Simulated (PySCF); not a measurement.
**BClGeH4O2: core binding energies at several levels of theory**

How much do the core binding energies of BClGeH4O2 (`O[B](O)[GeH2][Cl]`) depend on the level of theory, and what does each level cost?

The runs use PySCF 2.14.0, with density-fitted response routines of our own; the level of theory stands in each step. All values are computed, except where a source is named. Atoms are numbered from 0 throughout.

**1. Starting geometry**

9 atoms, charge 0, multiplicity 1; geometry from: GFN2-xTB. The atoms were then displaced at random by about 0.01 Å, so the start is not that level's minimum.

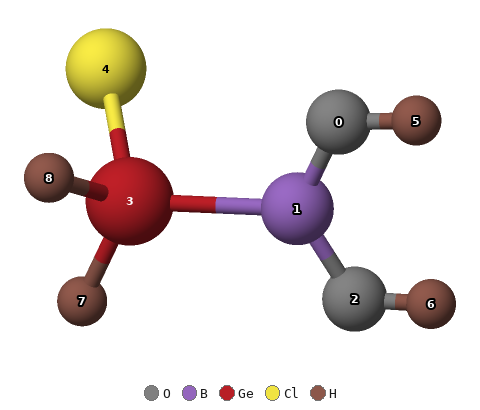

The starting geometry (oxygen grey, boron purple, germanium red, chlorine yellow, hydrogen brown), atoms numbered.

**2. Relaxing the molecule at PBE0-D3(BJ)/def2-SVP**

What the job is given:

```
{"job": {"xc": "PBE0", "basis": "def2-SVP", "d3": "d3bj", "grid": 1, "shake": 0.01, "kind": "geom"}, "charge": 0, "multiplicity": 1}
O     -1.317600     0.214610     1.050560
B     -0.635570    -0.205130    -0.004890
O     -1.054850    -1.115150    -0.907850
Ge     1.277890     0.565500    -0.245070
Cl     2.455680    -0.050930     1.377490
H     -2.217550    -0.109690     1.218760
H     -1.896330    -1.511160    -0.812100
H      2.037780     0.117050    -1.467650
H      1.408350     2.077760    -0.243000
```

Run with:

```console
OMP_NUM_THREADS=1 python probes_run.py task.json out
```

This one command runs all jobs of the session in turn.

Output:

```text
step   0  E = -2713.90057897  max force = 0.029956
step   1  E = -2713.90536381  max force = 0.011683
step   2  E = -2713.90638821  max force = 0.005183
step   3  E = -2713.90654723  max force = 0.002168
step   4  E = -2713.90657612  max force = 0.001432
step   5  E = -2713.90659323  max force = 0.000441
step   6  E = -2713.90658625  max force = 0.000578
step   7  E = -2713.90658056  max force = 0.000733
step   8  E = -2713.90658543  max force = 0.000502
step   9  E = -2713.90659145  max force = 0.000418
optimisation converged
```

It took 86 s on 1 thread of Arm Neoverse N1, shared host; peak memory 0.45 GiB.

Along the way:

| step | energy from step 0 (eV) | largest force component (eV/Å) |
| --- | --- | --- |
| 0 | 0.0000 | 1.5404 |
| 1 | -0.1302 | 0.6008 |
| 2 | -0.1581 | 0.2665 |
| 3 | -0.1624 | 0.1115 |
| 4 | -0.1632 | 0.0736 |
| 5 | -0.1637 | 0.0227 |
| 6 | -0.1635 | 0.0297 |
| 7 | -0.1633 | 0.0377 |
| 8 | -0.1634 | 0.0258 |
| 9 | -0.1636 | 0.0215 |

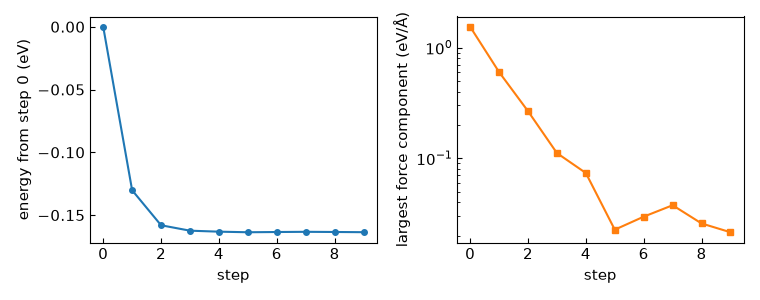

Energy and largest force along the relaxation.

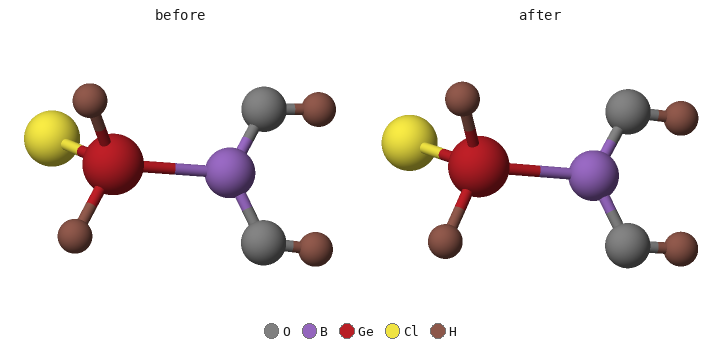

Before and after, at one scale.

Distances of close pairs at the start and the end, largest changes first:

| bond | before (Å) | after (Å) | change (Å) |
| --- | --- | --- | --- |
| Ge3–Cl4 | 2.098 | 2.185 | +0.087 |
| Ge3–H7 | 1.508 | 1.539 | +0.031 |
| O0–B1 | 1.325 | 1.355 | +0.030 |
| O2–H6 | 0.935 | 0.965 | +0.030 |
| Ge3–H8 | 1.518 | 1.541 | +0.023 |
| B1–O2 | 1.349 | 1.356 | +0.008 |
| O0–H5 | 0.971 | 0.965 | -0.006 |
| B1–Ge3 | 2.077 | 2.076 | -0.000 |

The next job starts from the end point, and lists it.

| at the end point | value |
| --- | --- |
| point group (found at 0.08 Å tolerance) | C1 |
| rotational constants (GHz, main isotopes) | 3.950, 1.443, 1.250 |
| dipole moment (D) | 5.13 |

**3. X-ray photoelectron lines: SCAN, X2C**

What the job is given:

```
{"job": {"kind": "xps"}, "charge": 0, "multiplicity": 1}
O      1.256777     0.784008     1.157796
B      1.938057     0.405106     0.049726
O      1.507629    -0.492883    -0.871186
Ge     3.800055     1.262064    -0.281838
Cl     5.123821     0.626184     1.335628
H      0.404438     0.351781     1.291165
H      0.645879    -0.890244    -0.697277
H      4.482601     0.790319    -1.578158
H      3.805284     2.802167    -0.240365
```

With the program's defaults for keys left out, this is: delta-SCF UKS SCAN, pcX-2 on the ionised atom, pcseg-1 elsewhere, spin-free X2C.

Output:

```text
ground state, core basis on atom 0 (O), 138 functions
  cycle   1  E = -2733.17793131  |g| = 9.46e-01
  cycle   2  E = -2732.86865929  |g| = 1.59e+00
  cycle   3  E = -2733.33849320  |g| = 1.38e-01
  cycle   4  E = -2733.34134010  |g| = 7.42e-02
  cycle   5  E = -2733.34228174  |g| = 2.39e-02
  cycle   6  E = -2733.34238555  |g| = 5.19e-03
  cycle   7  E = -2733.34239096  |g| = 2.24e-03
  cycle   8  E = -2733.34239476  |g| = 3.60e-04
  E(ground) = -2733.48363029 Eh
hole in O 1s of atom 0
  cycle   1  E = -2712.69729749  |g| = 2.22e+00
  cycle   2  E = -2710.23783851  |g| = 2.62e+00
  cycle   3  E = -2713.11762312  |g| = 7.93e-01
  cycle   4  E = -2713.41781154  |g| = 4.29e-01
  cycle   5  E = -2713.48651874  |g| = 2.03e-01
  cycle   6  E = -2713.50085059  |g| = 7.24e-02
  cycle   7  E = -2713.50353920  |g| = 1.98e-02
  cycle   8  E = -2713.50376923  |g| = 5.36e-03
  cycle   9  E = -2713.50378755  |g| = 9.95e-04
  cycle  10  E = -2713.50378570  |g| = 3.80e-04
  E(ion) = -2713.64557800 Eh   <S^2> = 0.7614   hole on atom = 1.000   binding energy = 539.821 eV
ground state, core basis on atom 1 (B), 138 functions
  cycle   1  E = -2733.31034754  |g| = 8.49e-02
  cycle   2  E = -2733.30816744  |g| = 1.30e-01
  cycle   3  E = -2733.31130771  |g| = 1.78e-02
  cycle   4  E = -2733.31133237  |g| = 1.33e-02
  cycle   5  E = -2733.31136748  |g| = 1.69e-03
  cycle   6  E = -2733.31136889  |g| = 3.03e-04
  E(ground) = -2733.45616414 Eh
hole in B 1s of atom 1
  cycle   1  E = -2725.63739956  |g| = 1.17e+00
  cycle   2  E = -2723.11981905  |g| = 2.11e+00
  cycle   3  E = -2725.82537234  |g| = 5.34e-01
  cycle   4  E = -2726.01064265  |g| = 2.46e-01
  cycle   5  E = -2726.03465701  |g| = 1.35e-01
  cycle   6  E = -2726.04164494  |g| = 5.27e-02
  cycle   7  E = -2726.04266190  |g| = 2.20e-02
  cycle   8  E = -2726.04284111  |g| = 8.56e-03
  cycle   9  E = -2726.04287539  |g| = 2.61e-03
  cycle  10  E = -2726.04288029  |g| = 1.02e-03
  cycle  11  E = -2726.04288163  |g| = 3.65e-04
  E(ion) = -2726.18657194 Eh   <S^2> = 0.7739   hole on atom = 1.000   binding energy = 197.816 eV
ground state, core basis on atom 4 (Cl), 149 functions
  cycle   1  E = -2733.49728211  |g| = 4.86e-01
  cycle   2  E = -2733.49743703  |g| = 4.60e-02
  cycle   3  E = -2733.49740910  |g| = 3.52e-02
  cycle   4  E = -2733.49760178  |g| = 7.29e-03
  cycle   5  E = -2733.49761337  |g| = 2.20e-03
  cycle   6  E = -2733.49761116  |g| = 3.07e-04
  E(ground) = -2733.62503248 Eh
hole in Cl 1s of atom 4
  cycle   1  E = -2628.32475219  |g| = 5.47e+00
  cycle   2  E = -2628.93917271  |g| = 2.10e+00
  cycle   3  E = -2629.39281768  |g| = 6.36e-01
  cycle   4  E = -2629.54994116  |g| = 2.16e-01
  cycle   5  E = -2629.56873736  |g| = 1.23e-01
  cycle   6  E = -2629.57387085  |g| = 4.19e-02
  cycle   7  E = -2629.57446764  |g| = 1.40e-02
  cycle   8  E = -2629.57455360  |g| = 3.74e-03
  cycle   9  E = -2629.57455932  |g| = 1.37e-03
  cycle  10  E = -2629.57456218  |g| = 3.73e-04
  E(ion) = -2629.71063380 Eh   <S^2> = 0.7521   hole on atom = 1.000   binding energy = 2827.655 eV
hole in Cl 2p of atom 4
  cycle   1  E = -2725.46154219  |g| = 1.70e+00
  cycle   2  E = -2725.55437174  |g| = 1.20e+00
  cycle   3  E = -2725.91381284  |g| = 1.71e-01
  cycle   4  E = -2725.92509754  |g| = 1.11e-01
  cycle   5  E = -2725.92989150  |g| = 6.04e-02
  cycle   6  E = -2725.93126169  |g| = 1.37e-02
  cycle   7  E = -2725.93133964  |g| = 4.42e-03
  cycle   8  E = -2725.93134998  |g| = 1.20e-03
  cycle   9  E = -2725.93135098  |g| = 3.35e-04
  E(ion) = -2726.06782444 Eh   <S^2> = 0.7521   hole on atom = 1.001   binding energy = 205.642 eV
  2p3/2 = 205.058 eV   2p1/2 = 206.712 eV
```

It took 31 s on 1 thread of Arm Neoverse N1, shared host; peak memory 0.44 GiB.

The holes in one table. −ε is the ground-state orbital energy:

| hole | stands for | environment | ΔSCF (eV; 2p as the shell's mean) | −ε (eV) | ⟨S²⟩ |
| --- | --- | --- | --- | --- | --- |
| O1s on O0 | O0, O2 | oxygen bonded to B, H | 539.82 | 517.8 | 0.761 |
| B1s on B1 | B1 | boron bonded to Ge, 2 O | 197.82 | 181.9 | 0.774 |
| Cl1s on Cl4 | Cl4 | chlorine bonded to Ge | 2827.65 | 2762.8 | 0.752 |
| Cl2p on Cl4 | Cl4 | chlorine bonded to Ge | 205.61 | 192.7 | 0.752 |

Each hole run stands for the others of its class of like atoms.

With the spin-orbit splitting: Cl4 2p3/2 205.06, 2p1/2 206.71 eV. The table gives each 2p level as the mean over the whole 2p shell (two parts 2p3/2, one part 2p1/2), which differs a little from the single hole in the log.

**4. X-ray photoelectron lines: B3LYP, X2C**

Same as in step 3 but for these lines:

```diff
@@ -1,2 +1,2 @@
-{"job": {"kind": "xps"}, "charge": 0, "multiplicity": 1}
+{"job": {"kind": "xps", "xc": "B3LYP"}, "charge": 0, "multiplicity": 1}
 O      1.256777     0.784008     1.157796
```

Level: delta-SCF UKS B3LYP, pcX-2 on the ionised atom, pcseg-1 elsewhere, spin-free X2C.

Output:

```text
ground state, core basis on atom 0 (O), 138 functions
  cycle   1  E = -2733.30724567  |g| = 9.35e-01
  cycle   2  E = -2733.08777202  |g| = 1.44e+00
  cycle   3  E = -2733.46995296  |g| = 8.49e-02
  cycle   4  E = -2733.47104465  |g| = 4.59e-02
  cycle   5  E = -2733.47141177  |g| = 1.63e-02
  cycle   6  E = -2733.47145863  |g| = 3.24e-03
  cycle   7  E = -2733.47146362  |g| = 5.90e-04
  cycle   8  E = -2733.47145930  |g| = 2.67e-04
  E(ground) = -2733.47514000 Eh
hole in O 1s of atom 0
  cycle   1  E = -2712.83998996  |g| = 2.23e+00
  cycle   2  E = -2710.64068431  |g| = 2.55e+00
  cycle   3  E = -2713.33536756  |g| = 7.09e-01
  cycle   4  E = -2713.59258899  |g| = 3.19e-01
  cycle   5  E = -2713.63170681  |g| = 1.50e-01
  cycle   6  E = -2713.63942879  |g| = 5.49e-02
  cycle   7  E = -2713.64082990  |g| = 1.23e-02
  cycle   8  E = -2713.64091159  |g| = 3.14e-03
  cycle   9  E = -2713.64091742  |g| = 4.91e-04
  E(ion) = -2713.64463855 Eh   <S^2> = 0.7565   hole on atom = 1.000   binding energy = 539.615 eV
ground state, core basis on atom 1 (B), 138 functions
  cycle   1  E = -2733.44306930  |g| = 4.66e-02
  cycle   2  E = -2733.44276355  |g| = 5.43e-02
  cycle   3  E = -2733.44328240  |g| = 1.25e-02
  cycle   4  E = -2733.44330778  |g| = 5.24e-03
  cycle   5  E = -2733.44331431  |g| = 8.03e-04
  cycle   6  E = -2733.44331434  |g| = 1.21e-04
  E(ground) = -2733.44694152 Eh
hole in B 1s of atom 1
  cycle   1  E = -2725.75134226  |g| = 1.18e+00
  cycle   2  E = -2723.46411855  |g| = 2.02e+00
  cycle   3  E = -2725.96257895  |g| = 5.26e-01
  cycle   4  E = -2726.14365640  |g| = 1.96e-01
  cycle   5  E = -2726.15823327  |g| = 1.07e-01
  cycle   6  E = -2726.16269553  |g| = 3.65e-02
  cycle   7  E = -2726.16316580  |g| = 1.43e-02
  cycle   8  E = -2726.16324222  |g| = 5.38e-03
  cycle   9  E = -2726.16325510  |g| = 1.32e-03
  cycle  10  E = -2726.16325874  |g| = 5.24e-04
  cycle  11  E = -2726.16325902  |g| = 1.80e-04
  E(ion) = -2726.16688359 Eh   <S^2> = 0.7610   hole on atom = 1.000   binding energy = 198.100 eV
ground state, core basis on atom 4 (Cl), 149 functions
  cycle   1  E = -2733.62652368  |g| = 2.63e-01
  cycle   2  E = -2733.62667401  |g| = 4.04e-02
  cycle   3  E = -2733.62670059  |g| = 2.50e-02
  cycle   4  E = -2733.62680235  |g| = 6.90e-03
  cycle   5  E = -2733.62681073  |g| = 1.66e-03
  cycle   6  E = -2733.62680900  |g| = 1.30e-04
  E(ground) = -2733.63046267 Eh
hole in Cl 1s of atom 4
  cycle   1  E = -2628.54793667  |g| = 5.52e+00
  cycle   2  E = -2629.20917189  |g| = 2.07e+00
  cycle   3  E = -2629.68891872  |g| = 5.52e-01
  cycle   4  E = -2629.79005833  |g| = 1.60e-01
  cycle   5  E = -2629.80066636  |g| = 6.39e-02
  cycle   6  E = -2629.80214194  |g| = 1.36e-02
  cycle   7  E = -2629.80221233  |g| = 3.74e-03
  cycle   8  E = -2629.80221938  |g| = 5.15e-04
  cycle   9  E = -2629.80221951  |g| = 1.81e-04
  E(ion) = -2629.80585791 Eh   <S^2> = 0.7512   hole on atom = 1.000   binding energy = 2825.211 eV
hole in Cl 2p of atom 4
  cycle   1  E = -2725.61428363  |g| = 1.66e+00
  cycle   2  E = -2725.75818588  |g| = 1.15e+00
  cycle   3  E = -2726.07643957  |g| = 1.05e-01
  cycle   4  E = -2726.08059270  |g| = 6.76e-02
  cycle   5  E = -2726.08246589  |g| = 2.90e-02
  cycle   6  E = -2726.08278725  |g| = 4.01e-03
  cycle   7  E = -2726.08279318  |g| = 7.81e-04
  cycle   8  E = -2726.08279417  |g| = 3.70e-04
  E(ion) = -2726.08641475 Eh   <S^2> = 0.7522   hole on atom = 1.001   binding energy = 205.284 eV
  2p3/2 = 204.627 eV   2p1/2 = 206.278 eV
```

It took 53 s on 1 thread of Arm Neoverse N1, shared host; peak memory 0.55 GiB.

The holes in one table. −ε is the ground-state orbital energy:

| hole | stands for | environment | ΔSCF (eV; 2p as the shell's mean) | −ε (eV) | ⟨S²⟩ |
| --- | --- | --- | --- | --- | --- |
| O1s on O0 | O0, O2 | oxygen bonded to B, H | 539.62 | 522.0 | 0.757 |
| B1s on B1 | B1 | boron bonded to Ge, 2 O | 198.10 | 185.6 | 0.761 |
| Cl1s on Cl4 | Cl4 | chlorine bonded to Ge | 2825.21 | 2771.2 | 0.751 |
| Cl2p on Cl4 | Cl4 | chlorine bonded to Ge | 205.18 | 195.4 | 0.752 |

Each hole run stands for the others of its class of like atoms.

With the spin-orbit splitting: Cl4 2p3/2 204.63, 2p1/2 206.28 eV. The table gives each 2p level as the mean over the whole 2p shell (two parts 2p3/2, one part 2p1/2), which differs a little from the single hole in the log.

**5. Core-electron binding energies: PBE0, X2C**

Same as in step 4 but for these lines:

```diff
@@ -1,2 +1,2 @@
-{"job": {"kind": "xps", "xc": "B3LYP"}, "charge": 0, "multiplicity": 1}
+{"job": {"kind": "xps", "xc": "PBE0"}, "charge": 0, "multiplicity": 1}
 O      1.256777     0.784008     1.157796
```

With the program's defaults for keys left out, this is: delta-SCF UKS PBE0, pcX-2 on the ionised atom, pcseg-1 elsewhere, spin-free X2C.

Output:

```text
ground state, core basis on atom 0 (O), 138 functions
  cycle   1  E = -2732.64578156  |g| = 8.51e-01
  cycle   2  E = -2732.51819341  |g| = 1.20e+00
  cycle   3  E = -2732.78366567  |g| = 7.12e-02
  cycle   4  E = -2732.78448726  |g| = 3.35e-02
  cycle   5  E = -2732.78468420  |g| = 1.29e-02
  cycle   6  E = -2732.78471628  |g| = 2.54e-03
  cycle   7  E = -2732.78471593  |g| = 4.41e-04
  E(ground) = -2732.78790091 Eh
hole in O 1s of atom 0
  cycle   1  E = -2712.16932061  |g| = 2.23e+00
  cycle   2  E = -2710.13381555  |g| = 2.44e+00
  cycle   3  E = -2712.69056944  |g| = 6.83e-01
  cycle   4  E = -2712.93962894  |g| = 2.64e-01
  cycle   5  E = -2712.96533028  |g| = 1.36e-01
  cycle   6  E = -2712.97202652  |g| = 4.51e-02
  cycle   7  E = -2712.97296230  |g| = 1.05e-02
  cycle   8  E = -2712.97302134  |g| = 2.69e-03
  cycle   9  E = -2712.97302597  |g| = 5.32e-04
  cycle  10  E = -2712.97302623  |g| = 1.59e-04
  E(ion) = -2712.97624213 Eh   <S^2> = 0.7577   hole on atom = 1.000   binding energy = 539.103 eV
ground state, core basis on atom 1 (B), 138 functions
  cycle   1  E = -2732.75616989  |g| = 6.18e-02
  cycle   2  E = -2732.75575426  |g| = 6.47e-02
  cycle   3  E = -2732.75647291  |g| = 1.66e-02
  cycle   4  E = -2732.75651780  |g| = 5.48e-03
  cycle   5  E = -2732.75652464  |g| = 5.60e-04
  cycle   6  E = -2732.75652418  |g| = 8.37e-05
  E(ground) = -2732.75968493 Eh
hole in B 1s of atom 1
  cycle   1  E = -2725.09020652  |g| = 1.18e+00
  cycle   2  E = -2722.98445123  |g| = 1.91e+00
  cycle   3  E = -2725.30095073  |g| = 5.24e-01
  cycle   4  E = -2725.48494748  |g| = 1.71e-01
  cycle   5  E = -2725.49587945  |g| = 9.93e-02
  cycle   6  E = -2725.49989707  |g| = 3.12e-02
  cycle   7  E = -2725.50023767  |g| = 1.29e-02
  cycle   8  E = -2725.50030514  |g| = 4.98e-03
  cycle   9  E = -2725.50031734  |g| = 1.33e-03
  cycle  10  E = -2725.50031930  |g| = 6.52e-04
  cycle  11  E = -2725.50032143  |g| = 2.24e-04
  E(ion) = -2725.50344929 Eh   <S^2> = 0.7669   hole on atom = 1.000   binding energy = 197.452 eV
ground state, core basis on atom 4 (Cl), 149 functions
  cycle   1  E = -2732.94063347  |g| = 3.24e-01
  cycle   2  E = -2732.94076090  |g| = 3.17e-02
  cycle   3  E = -2732.94077044  |g| = 2.18e-02
  cycle   4  E = -2732.94084345  |g| = 6.12e-03
  cycle   5  E = -2732.94084923  |g| = 1.15e-03
  cycle   6  E = -2732.94084822  |g| = 7.31e-05
  E(ground) = -2732.94385550 Eh
hole in Cl 1s of atom 4
  cycle   1  E = -2627.88324757  |g| = 5.51e+00
  cycle   2  E = -2628.62644377  |g| = 1.95e+00
  cycle   3  E = -2629.05945741  |g| = 4.67e-01
  cycle   4  E = -2629.13083676  |g| = 1.29e-01
  cycle   5  E = -2629.13779327  |g| = 4.86e-02
  cycle   6  E = -2629.13865114  |g| = 1.01e-02
  cycle   7  E = -2629.13868883  |g| = 2.63e-03
  cycle   8  E = -2629.13869173  |g| = 3.24e-04
  E(ion) = -2629.14167496 Eh   <S^2> = 0.7512   hole on atom = 1.000   binding energy = 2824.601 eV
hole in Cl 2p of atom 4
  cycle   1  E = -2724.93442778  |g| = 1.66e+00
  cycle   2  E = -2725.12838251  |g| = 1.07e+00
  cycle   3  E = -2725.39901246  |g| = 8.68e-02
  cycle   4  E = -2725.40196029  |g| = 5.58e-02
  cycle   5  E = -2725.40325213  |g| = 2.27e-02
  cycle   6  E = -2725.40344923  |g| = 3.04e-03
  cycle   7  E = -2725.40345334  |g| = 6.79e-04
  cycle   8  E = -2725.40345286  |g| = 2.74e-04
  E(ion) = -2725.40641880 Eh   <S^2> = 0.7526   hole on atom = 1.001   binding energy = 205.104 eV
  2p3/2 = 204.450 eV   2p1/2 = 206.097 eV
```

Run time: 51 s. Hardware: 1 thread of Arm Neoverse N1, shared host; peak memory 0.55 GiB.

The holes in one table. −ε is the ground-state orbital energy:

| hole | stands for | environment | ΔSCF (eV; 2p as the shell's mean) | −ε (eV) | ⟨S²⟩ |
| --- | --- | --- | --- | --- | --- |
| O1s on O0 | O0, O2 | oxygen bonded to B, H | 539.10 | 524.1 | 0.758 |
| B1s on B1 | B1 | boron bonded to Ge, 2 O | 197.45 | 186.5 | 0.767 |
| Cl1s on Cl4 | Cl4 | chlorine bonded to Ge | 2824.60 | 2776.3 | 0.751 |
| Cl2p on Cl4 | Cl4 | chlorine bonded to Ge | 205.00 | 196.7 | 0.753 |

Each hole run stands for the others of its class of like atoms.

With the spin-orbit splitting: Cl4 2p3/2 204.45, 2p1/2 206.10 eV. The table gives each 2p level as the mean over the whole 2p shell (two parts 2p3/2, one part 2p1/2), which differs a little from the single hole in the log.

[end of part 1 of 3]
